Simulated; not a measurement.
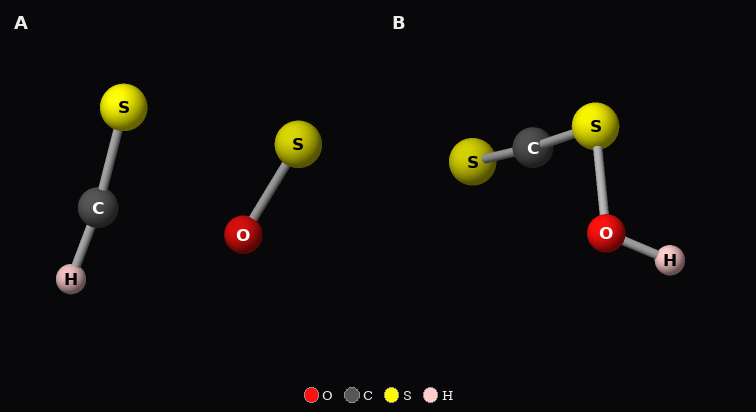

2 stationary structures of one formula. The species has charge +1 and is a spin singlet. Geometries: PBE0-D4/def2-TZVP. Electronic energies: RHF-CCSD(T) (frozen core)/def2-TZVPP, without zero-point energy. No frequency run is at hand to confirm each as a minimum.

Which is lowest in energy, and by how much?

Answer. B is lowest (C1); A lies 2.232 eV above it (Cs).

Give E(B) − E(A) in eV at these levels too: PBE0-D4/def2-TZVP; B3LYP-D4/def2-TZVPP; RHF-CCSD(T) (frozen core)/def2-TZVPP; r2SCAN-D4/def2-TZVPP; PBE0-D4/def2-TZVPP; PBE-D4/def2-TZVPP; ωB97M-V/def2-TZVPP.

```tsv
level	E(B) − E(A) (eV)
PBE0-D4/def2-TZVP	−2.519
B3LYP-D4/def2-TZVPP	−2.291
RHF-CCSD(T) (frozen core)/def2-TZVPP	−2.232
r2SCAN-D4/def2-TZVPP	−2.476
PBE0-D4/def2-TZVPP	−2.554
PBE-D4/def2-TZVPP	−2.306
ωB97M-V/def2-TZVPP	−2.354
```

Time and hardware: 14 timed runs behind this (inputs of 5 atoms) took 1.2 to 60 s of wall time each (median 4.2 s), on 2 threads of Arm Neoverse V2. The hosts were shared, and the program was a development build.
